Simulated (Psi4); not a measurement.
# TlF (SMILES [F][Tl]): MP2/def2-TZVPPD (core potential)

Aim: the vertical singlet–triplet gap of TlF at MP2/def2-TZVPPD (core potential), from 2 runs. 

Program for the calculation: Psi4 1.11.

### Step 1. The structure to begin with

TlF: 2 atoms, total charge 0, spin state singlet. SMILES: `[F][Tl]`. Geometry: the measured bond length.

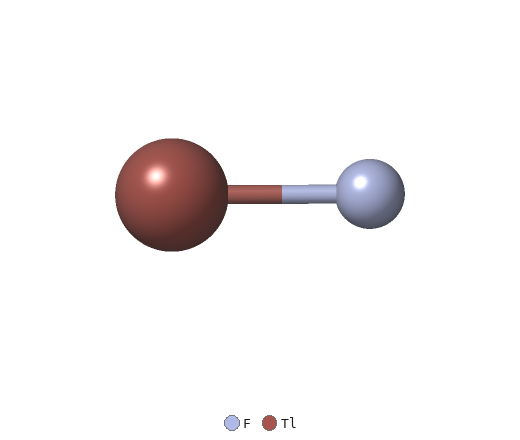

Viewed from a chosen angle; fluorine light blue, thallium brown.

### Step 2. A single-point energy at MP2/def2-TZVPPD (core potential)

Input file ftl.inp:

```
memory 1.6 GB

molecule mol {
  0 1
  F      0.000000     0.000000     0.000000
  Tl     0.000000     0.000000     2.084438
  symmetry c1
  no_reorient
  no_com
}

set basis def2-TZVPPD
set reference rhf
set puream true
set e_convergence 1e-09
set d_convergence 1e-08
set scf_type pk
set num_frozen_docc 5
set mp2_type conv

energy("mp2")
print_variables()
```

Command:

```console
psi4 -i ftl.inp -o ftl.out -n 1
```

ftl.out:

```text
[...]
    !!!  WARNING: ECP capability is in beta. Please check occupations closely.  !!!
[...]
  Running in c1 symmetry.
[...]
  Nuclear repulsion =   47.981514833557057
[...]
  Multiplicity = 1
[...]
  Nalpha       = 15
  Nbeta        = 15
[...]
    Number of basis functions: 96
[...]
   @RHF iter   1:  -270.91544457727957   -1.37735e+00   5.96161e-03 DIIS/ADIIS
[...]
   @RHF iter  11:  -271.04455287381597   -2.42721e-11   6.91143e-09 DIIS
[...]
    Orbital Energies [Eh]
    ---------------------
    Doubly Occupied:
       1A    -26.158219     2A     -5.655459     3A     -3.483979
       4A     -3.483979     5A     -3.475849     6A     -1.425402
       7A     -0.861352     8A     -0.861352     9A     -0.855902
      10A     -0.854194    11A     -0.854194    12A     -0.562083
      13A     -0.513855    14A     -0.513855    15A     -0.387991
[...]
  @RHF Final Energy:  -271.04455287381597
   => Energetics <=
    Nuclear Repulsion Energy =             47.9815148335570569
    One-Electron Energy =                -538.1568083050055975
    Two-Electron Energy =                 219.1307405976325526
    Total Energy =                       -271.0445528738159737
[...]
 Multipole Moments:
 ------------------------------------------------------------------------------------
     Multipole            Electronic (a.u.)      Nuclear  (a.u.)        Total (a.u.)
 ------------------------------------------------------------------------------------
 L = 1.  Multiply by 2.5417464519 to convert [e a0] to [Debye]
 Dipole X            :          0.0000004            0.0000000            0.0000004
 Dipole Y            :          0.0000003            0.0000000            0.0000003
 Dipole Z            :        -81.0217180           82.7193559            1.6976378
 Magnitude           :                                                    1.6976378
[...]
	SCS-MP2 Total Energy (a.u.)        :  -271.62494806390924
	SOS-MP2 Total Energy (a.u.)        :  -271.55887945437161
	SCSN-MP2 Total Energy (a.u.)       :  -271.39339513217442
[...]
	SOS-PI-MP2 Total Energy (a.u.)     :  -271.64460055113085
[...]
	MP2 Total Energy (a.u.)            :  -271.67136418622511
[...]
```

Wall time 7.8 s (1 thread of Intel Xeon Platinum 8259CL at 2.50GHz (Skylake/Cascade Lake), shared host); peak memory 0.54 GiB.

### Step 3. The triplet, same level

Input file job.py:

```python
import psi4

psi4.set_memory(1600000000)
psi4.set_num_threads(1)
psi4.set_output_file('run.log', False)

geom = psi4.geometry("""
0 3
F      0.000000     0.000000     0.000000
Tl     0.000000     0.000000     2.084438
symmetry c1
no_reorient
no_com
""")

psi4.set_options({
    'basis': 'def2-TZVPPD',
    'reference': 'uhf',
    'puream': True,
    'e_convergence': 1e-09,
    'd_convergence': 1e-08,
    'scf_type': 'pk',
    'num_frozen_docc': 5,
    'mp2_type': 'conv',
    'maxiter': 100,
})

e = psi4.energy("mp2")
print('E =', round(e, 9))
```

Command:

```console
python job.py
```

run.log:

```text
[...]
    !!!  WARNING: ECP capability is in beta. Please check occupations closely.  !!!
[...]
  Running in c1 symmetry.
[...]
  Nuclear repulsion =   47.981514833557057
[...]
  Multiplicity = 3
[...]
  Nalpha       = 16
  Nbeta        = 14
[...]
    Number of basis functions: 96
[...]
   @UHF iter   1:  -270.78096212216701   -1.24287e+00   5.52403e-03 ADIIS/DIIS
[...]
   @UHF iter  17:  -270.90537376507490   -5.51381e-12   9.13427e-09 DIIS
[...]
   @S^2 Observed:                2.054550739E+00
[...]
    Orbital Energies [Eh]
    ---------------------
    Alpha Occupied:
       1A    -26.294587     2A     -5.691526     3A     -3.519188
       4A     -3.516931     5A     -3.513024     6A     -1.565713
       7A     -0.909304     8A     -0.897974     9A     -0.890089
      10A     -0.889558    11A     -0.888651    12A     -0.700775
      13A     -0.639322    14A     -0.633370    15A     -0.493498
      16A     -0.220459
    Alpha Virtual:
      17A     -0.000103    18A      0.039507    19A      0.046814
      20A      0.088165    21A      0.088337    22A      0.091037
      23A      0.093098    24A      0.100957    25A      0.122069
[...]
  @UHF Final Energy:  -270.90537376507490
   => Energetics <=
    Nuclear Repulsion Energy =             47.9815148335570569
    One-Electron Energy =                -536.4379938978142945
    Two-Electron Energy =                 217.5511052991823249
    Total Energy =                       -270.9053737650748985
  UHF NO Occupations:
  HONO-2 :   14  A 1.9753057
  HONO-1 :   15  A 1.0000000
[...]
 Multipole Moments:
 ------------------------------------------------------------------------------------
     Multipole            Electronic (a.u.)      Nuclear  (a.u.)        Total (a.u.)
 ------------------------------------------------------------------------------------
 L = 1.  Multiply by 2.5417464519 to convert [e a0] to [Debye]
 Dipole X            :         -0.0000013            0.0000000           -0.0000013
 Dipole Y            :         -0.0000010            0.0000000           -0.0000010
 Dipole Z            :        -81.6953789           82.7193559            1.0239770
 Magnitude           :                                                    1.0239770
[...]
	SCS-MP2 Total Energy (a.u.)        :  -271.43820844477256
	SOS-MP2 Total Energy (a.u.)        :  -271.37501632730476
	SCSN-MP2 Total Energy (a.u.)       :  -271.23902814530493
[...]
	SOS-PI-MP2 Total Energy (a.u.)     :  -271.45329008767641
[...]
	MP2 Total Energy (a.u.)            :  -271.48631891933655
[...]
```

Standard output:

```text
E = -271.486318919
```

It took 9 s on 1 thread of Intel Xeon Platinum 8259CL at 2.50GHz (Skylake/Cascade Lake), shared host; peak memory 0.54 GiB.

### Step 4. What came out

At MP2/def2-TZVPPD (core potential), 5 core orbitals frozen:

| quantity | value |
| --- | --- |
| singlet: total energy | -271.67136 Eh |
| singlet: HOMO energy (Hartree–Fock orbitals) | -10.56 eV |
| singlet: LUMO energy (Hartree–Fock orbitals) | 0.51 eV |
| singlet: HOMO–LUMO gap (Hartree–Fock orbitals) | 11.07 eV |
| singlet: correlation energy (5 core orbitals frozen) | -626.8 mEh |
| triplet: total energy | -271.48632 Eh |
| triplet: HOMO energy (Hartree–Fock orbitals) (highest over α and β) | -6.00 eV |
| triplet: LUMO energy (Hartree–Fock orbitals) (lowest over α and β) | -2.14 eV |
| triplet: correlation energy (5 core orbitals frozen) | -580.9 mEh |
| triplet: ⟨S²⟩ of the reference determinant | 2.055 |
| vertical energy of the triplet above the singlet | 5.035 eV |

At this shape the triplet lies 5.04 eV (116 kcal/mol) above the singlet.
